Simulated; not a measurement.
```yaml
atoms:
  - { symbol: Zn, position_ang: [-0.1631, -1.7266, 0.7852] }
  - { symbol: Cl, position_ang: [-0.9661, -0.7412, 2.5915] }
  - { symbol: O, position_ang: [0.4830, -2.5216, -0.6944] }
  - { symbol: H, position_ang: [-0.0582, 0.5322, 0.4642] }
  - { symbol: Si, position_ang: [0.0618, 1.6926, -0.4077] }
  - { symbol: H, position_ang: [0.3534, -3.4900, -0.6661] }
  - { symbol: H, position_ang: [0.6228, 2.8261, 0.4035] }
  - { symbol: H, position_ang: [-1.3073, 2.0469, -0.9164] }
  - { symbol: H, position_ang: [0.9737, 1.3816, -1.5597] }
```

Not at a stationary point (largest force 1.0 eV/Å).

All numbers below come from RKS revPBE-D4/def2-SVP.

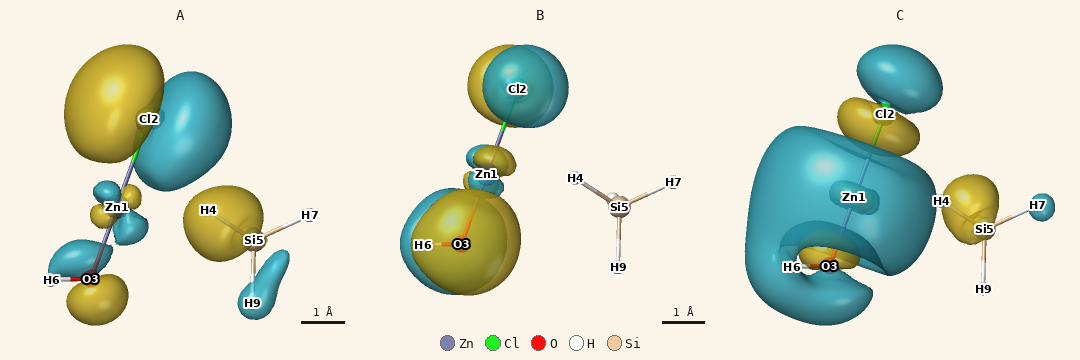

ClHOZn···SiH4. Three frontier orbitals at ±0.06 Å⁻³ᐟ² (yellow and cyan are the two phases), in no order.

Order the three orbitals by energy and name them.

Answer. A is the HOMO−1 (−6.66 eV). By Hirshfeld shares it lies mainly on Cl2 (80 %); largely a lone pair of Cl2. B is the HOMO (−6.23 eV). It lies mainly on O3 (75 %), Cl2 (10 %) and Zn1 (10 %); largely a lone pair of O3. C is the LUMO (−2.05 eV). Its weight (Hirshfeld) is mainly on Zn1 (55 %), Cl2 (20 %) and O3 (15 %).

What is the HOMO–LUMO gap?

Answer. 4.18 eV between the orbital energies.

Cost: the revPBE-D4/def2-SVP relaxation behind this (9 atoms in its input) needed 17 s of wall time on 2 threads of Arm Neoverse V2, with a peak memory of 0.16 GiB. The command was `dft run input.yaml --threads 2 --pin off --max-ram 3072MiB --backend cpu --events-out ev --progress --plain --runs-dir out`. The host was shared with other jobs. The program was a development build.
